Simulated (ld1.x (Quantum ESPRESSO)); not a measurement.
# A PAW potential for thulium, from input to tests

Task: generate the file, and judge it by its errors in other configurations, its logarithmic derivatives, its ghosts and its cutoff.

Program: ld1.x (Quantum ESPRESSO) 7.5. Reference atom: PBE, scalar-relativistic, spherical and spin-unpolarised. All values are calculated.

### Step 1. The atom and the settings

The settings as typed:

| Quantity | Value |
| --- | --- |
| element | thulium (Tm, Z = 69) |
| type | PAW |
| frozen core | [Kr] 4d10 |
| valence charge | 23 |
| reference configuration | 4f13 5s2 5p6 5d0 6s2 6p0 |
| partial waves | 5s (bound): rcut 1.70, rcutus 2.20 bohr; 6s (bound): rcut 1.70, rcutus 2.20 bohr; 5p (bound): rcut 1.95, rcutus 2.10 bohr; 6p (bound, empty): rcut 1.95, rcutus 2.10 bohr; 5d (bound, empty): rcut 2.90, rcutus 3.80 bohr; 5d channel at 4.6 Ry: rcut 2.90, rcutus 3.80 bohr; 4f (bound): rcut 0.70, rcutus 0.90 bohr; 4f channel at 0.75 Ry: rcut 0.70, rcutus 0.90 bohr |
| local potential | all-electron potential smoothed inside 0.70 bohr (lloc = -1) |
| core correction | Bessel-smoothed model core inside 0.60 bohr |
| augmentation charge | BESSEL, radius 0.50 bohr |

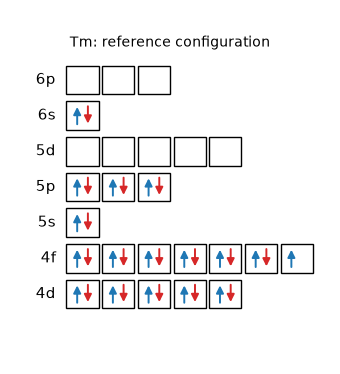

The outer shells as boxes. The arrows follow Hund's rule for the drawing; the calculation itself is spin-unpolarised.

An earlier all-electron run gives the scale for the radii.

All-electron outer shells of the reference configuration (PBE, scalar-relativistic, ld1.x):

| shell | level (eV) | outermost node (bohr) | outermost maximum (bohr) |
| --- | --- | --- | --- |
| 4p | -326.31 | 0.26 | 0.49 |
| 4d | -171.61 | 0.24 | 0.50 |
| 5s | -53.37 | 0.59 | 1.10 |
| 5p | -26.90 | 0.63 | 1.26 |
| 6s | -3.87 | 1.49 | 3.33 |
| 4f | -3.09 | – | 0.50 |
| 6p | -1.12 | 1.84 | 4.67 |
| 5d | -0.79 | 0.72 | 2.12 |

### Step 2. The generation run

Contents of Tm.in:

```
 &input
   title='Tm', zed=69., rel=1, dft='PBE', iswitch=3,
   config='[Xe] 4f13 5d0 6s2 6p0',
   nld=4, rlderiv=4.10, eminld=-6.0, emaxld=5.0, deld=0.02
 /
 &inputp
   pseudotype=3, lpaw=.true., tm=.true., lloc=-1, rcloc=0.70,
   nlcc=.true., new_core_ps=.true., rcore=0.60,
   which_augfun='BESSEL', rmatch_augfun=0.50,
   file_pseudopw='Tm.UPF', file_wfcaegen='ae.wfc', file_wfcncgen='nc.wfc', file_beta='beta', file_chi='chi', file_wfcusgen='us.wfc'
 /
8
5S  1  0   2.00   0.00  1.70  2.20  0.0
6S  2  0   2.00   0.00  1.70  2.20  0.0
5P  2  1   6.00   0.00  1.95  2.10  0.0
6P  3  1   0.00   0.00  1.95  2.10  0.0
5D  3  2   0.00   0.00  2.90  3.80  0.0
5D  3  2   0.00   4.60  2.90  3.80  0.0
4F  4  3  13.00   0.00  0.70  0.90  0.0
4F  4  3   0.00   0.75  0.70  0.90  0.0
 &test
   configts(1)='4f13 5s2 5p6 5d0 6s2 6p0'
 /
```

Started as:

```console
$ ld1.x < Tm.in > Tm.out
```

The output, Tm.out (without the banner and most projector matrices):

```text
     Program LD1 v.7.5
     --------------------------- All-electron run ----------------------------

     Tm
     scalar relativistic calculation

     atomic number is 69.00
     dft =PBE   lsd =0 sic =0 latt =0  beta=0.20 tr2=1.0E-14
     Exchange-correlation= PBE
                           (   1   4   3   4   0   0   0)
     mesh =1269 r(mesh) = 101.07810 a.u. xmin = -7.00 dx = 0.01250
     1 Ry =  13.60569312 eV, c = 137.03599908

     n l     nl                  e(Ry)          e(Ha)          e(eV)
     1 0     1S 1( 2.00)     -4357.8710     -2178.9355    -59291.8555
     2 0     2S 1( 2.00)      -735.2324      -367.6162    -10003.3462
     2 1     2P 1( 6.00)      -649.0993      -324.5496     -8831.4458
     3 0     3S 1( 2.00)      -165.2394       -82.6197     -2248.1968
     3 1     3P 1( 6.00)      -139.1623       -69.5812     -1893.3997
     4 0     4S 1( 2.00)       -32.5497       -16.2749      -442.8614
     4 1     4P 1( 6.00)       -23.9831       -11.9915      -326.3060
     3 2     3D 1(10.00)      -106.9927       -53.4964     -1455.7104
     5 0     5S 1( 2.00)        -3.9229        -1.9615       -53.3744
     5 1     5P 1( 6.00)        -1.9771        -0.9886       -26.9003
     4 2     4D 1(10.00)       -12.6128        -6.3064      -171.6056
     4 3     4F 1(13.00)        -0.2272        -0.1136        -3.0906
     5 2     5D 1( 0.00)        -0.0579        -0.0290        -0.7884
     6 0     6S 1( 2.00)        -0.2847        -0.1424        -3.8741
     6 1     6P 1( 0.00)        -0.0823        -0.0411        -1.1196

     final scf error:  8.8E-15 reached in  29 iterations

     Etot =  -27134.947358 Ry,  -13567.473679 Ha, -369189.766667 eV

     Ekin =   29498.065845 Ry,   14749.032923 Ha,  401341.631609 eV
     Encl =  -66698.679213 Ry,  -33349.339606 Ha, -907481.761078 eV
     Eh   =   10635.946522 Ry,    5317.973261 Ha,  144709.424448 eV
     Exc  =    -570.280512 Ry,    -285.140256 Ha,   -7759.061647 eV

     normalization and overlap integrals

     s(1S/1S) =  1.000000  <r> =   0.0200  <r2> =    0.0005  r(max) =   0.0126
     s(2S/2S) =  1.000000  <r> =   0.0849  <r2> =    0.0085  r(max) =   0.0718
     s(2P/2P) =  1.000000  <r> =   0.0754  <r2> =    0.0069  r(max) =   0.0588
     s(3S/3S) =  1.000000  <r> =   0.2209  <r2> =    0.0558  r(max) =   0.2026
     s(3P/3P) =  1.000000  <r> =   0.2203  <r2> =    0.0562  r(max) =   0.2001
     s(4S/4S) =  1.000000  <r> =   0.4978  <r2> =    0.2798  r(max) =   0.4623
     s(4P/4P) =  1.000000  <r> =   0.5284  <r2> =    0.3178  r(max) =   0.4860
     s(3D/3D) =  1.000000  <r> =   0.1999  <r2> =    0.0469  r(max) =   0.1638
     s(5S/5S) =  1.000000  <r> =   1.2303  <r2> =    1.7071  r(max) =   1.0952
     s(5P/5P) =  1.000000  <r> =   1.4735  <r2> =    2.4818  r(max) =   1.2566
     s(4D/4D) =  1.000000  <r> =   0.5716  <r2> =    0.3795  r(max) =   0.4983
     s(4F/4F) =  1.000001  <r> =   0.8112  <r2> =    0.9293  r(max) =   0.4983
     s(5D/5D) =  1.000000  <r> =   3.7898  <r2> =   19.1453  r(max) =   2.1242
     s(6S/6S) =  1.000000  <r> =   3.9716  <r2> =   18.0393  r(max) =   3.3314
     s(6P/6P) =  1.000000  <r> =   5.8760  <r2> =   40.1292  r(max) =   4.6688

     ------------------------ End of All-electron run ------------------------

     --------------------- Generating PAW atomic setup --------------------

      Generating local potential from pseudized AE potential:
      Matching radius rcloc =   0.7000

      Local pseudo, rcloc= 0.698 Estimated cut-off energy=    50.81 Ry

      Computing core charge for nlcc:

       r > 0.60 : true rho core
      Core charge pseudized with two Bessel functions
      Integrated core pseudo-charge :  26.03
      Wfc-us  5S rcutus= 2.205  Estimated cut-off energy=    11.61 Ry
      Wfc-us  6S rcutus= 2.205  Estimated cut-off energy=    23.63 Ry
      Wfc-us  5P rcutus= 2.098  Estimated cut-off energy=    18.97 Ry
      Wfc-us  6P rcutus= 2.098  Estimated cut-off energy=    33.25 Ry
      Wfc-us  5D rcutus= 3.822  Estimated cut-off energy=     7.77 Ry
      Wfc-us  5D rcutus= 3.822  Estimated cut-off energy=     6.91 Ry
      Wfc-us  4F rcutus= 0.897  Estimated cut-off energy=   195.09 Ry
      Wfc-us  4F rcutus= 0.897  Estimated cut-off energy=   201.07 Ry

     Required augmentation: BESSEL   radius:    0.500000
     Suggested rho cutoff for augmentation: 607.32 Ry

     Estimated PAW energy = -946.593033 Ryd

     The PAW screened D coefficients
    17.78447    13.46614     0.00000     0.00000     0.00000     0.00000
     0.00000     0.00000
    13.46614     9.39603     0.00000     0.00000     0.00000     0.00000
     0.00000     0.00000
     0.00000     0.00000     3.75018     1.39270     0.00000     0.00000
     0.00000     0.00000
     0.00000     0.00000     1.39270     0.46086     0.00000     0.00000
     0.00000     0.00000
     0.00000     0.00000     0.00000     0.00000    -0.05396    -0.06675
     0.00000     0.00000
     0.00000     0.00000     0.00000     0.00000    -0.06675     0.47580
     0.00000     0.00000
     0.00000     0.00000     0.00000     0.00000     0.00000     0.00000
    -2.70342    -1.57919
     0.00000     0.00000     0.00000     0.00000     0.00000     0.00000
    -1.57919    -0.91417

     The PAW descreened D coefficients (US)
    -9.72360   -27.88554     0.00000     0.00000     0.00000     0.00000
     0.00000     0.00000
   -27.88554   -19.99424     0.00000     0.00000     0.00000     0.00000
     0.00000     0.00000
     0.00000     0.00000    -0.11913    -4.94358     0.00000     0.00000
     0.00000     0.00000
     0.00000     0.00000    -4.94358    -2.32107     0.00000     0.00000
     0.00000     0.00000
     0.00000     0.00000     0.00000     0.00000    27.53690    37.35132
     0.00000     0.00000
     0.00000     0.00000     0.00000     0.00000    37.35132   -58.26667
     0.00000     0.00000
     0.00000     0.00000     0.00000     0.00000     0.00000     0.00000
    30.87622    19.67463
     0.00000     0.00000     0.00000     0.00000     0.00000     0.00000
    19.67463    12.53319

     ------------------- End of pseudopotential generation -------------------

     [... the all-electron block is printed once more ...]


     Computing logarithmic derivative in   4.09458
     Computing logarithmic derivative in   4.09458
     Computing the partial wave expansion
     R is outside the sphere for l=    0 j= 0.00
     R is outside the sphere for l=    0 j= 0.00
     R is outside the sphere for l=    1 j= 0.00
     R is outside the sphere for l=    1 j= 0.00
     R is outside the sphere for l=    2 j= 0.00
     R is outside the sphere for l=    2 j= 0.00
     R is outside the sphere for l=    3 j= 0.00
     R is outside the sphere for l=    3 j= 0.00

     ---------------------- Testing the pseudopotential ----------------------

     Tm
     scalar relativistic calculation

     atomic number is 69.00   valence charge is 23.00
     dft = SLA  PW   PBX  PBC   lsd =0 sic =0 latt =0  beta=0.20 tr2=1.0E-14
     mesh =1269 r(mesh) = 101.07810 xmin = -7.00 dx = 0.01250

     n l     nl             e AE (Ry)        e PS (Ry)    De AE-PS (Ry)
     4 3     4F   1(13.00)       -0.22716       -0.22739        0.00023
     1 0     5S   1( 2.00)       -3.92295       -3.92319        0.00024
     2 1     5P   1( 6.00)       -1.97713       -1.97736        0.00022
     3 2     5D   1( 0.00)       -0.05795       -0.05797        0.00002
     2 0     6S   1( 2.00)       -0.28474       -0.28483        0.00009
     3 1     6P   1( 0.00)       -0.08229       -0.08235        0.00006

     eps = 8.1E-15  iter = 20

     Etot =  -27134.947358 Ry,  -13567.473679 Ha, -369189.766667 eV
     Etotps =  -946.592479 Ry,    -473.296239 Ha,  -12879.046776 eV

     Ekin =     801.447052 Ry,     400.723526 Ha,   10904.242639 eV
     Encl =   -1602.046492 Ry,    -801.023246 Ha,  -21796.952936 eV
     Ehrt =     424.287151 Ry,     212.143575 Ha,    5772.720772 eV
     Ecxc =    -570.280189 Ry,    -285.140095 Ha,   -7759.057251 eV
     (Ecc =    -106.865130 Ry,     -53.432565 Ha,   -1453.974166 eV)

     ---------------------- End of pseudopotential test ----------------------
```

Run time: 3.8 s. Hardware: 1 thread of Neoverse-V2, shared host. (Generation and the later configuration tests together.)

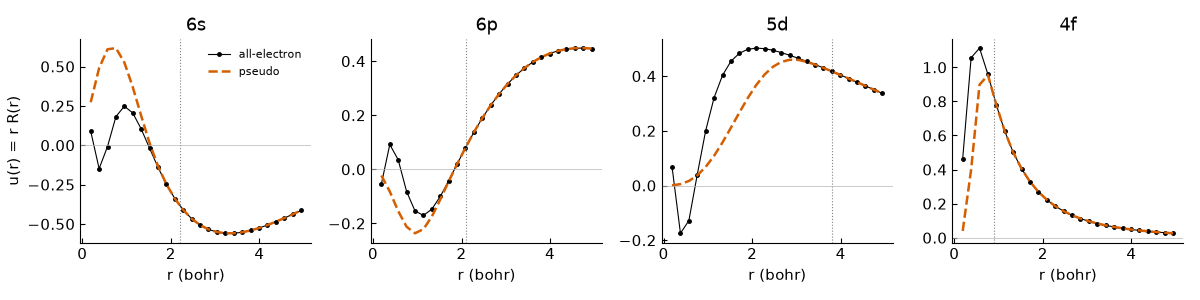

Bound waves of the atom and their pseudo partners (6s, 6p, 5d, 4f), with the matching radii dotted. The curves join 26 sampled radii, too few to resolve the innermost nodes.

(Continued in part 2 of 2.)
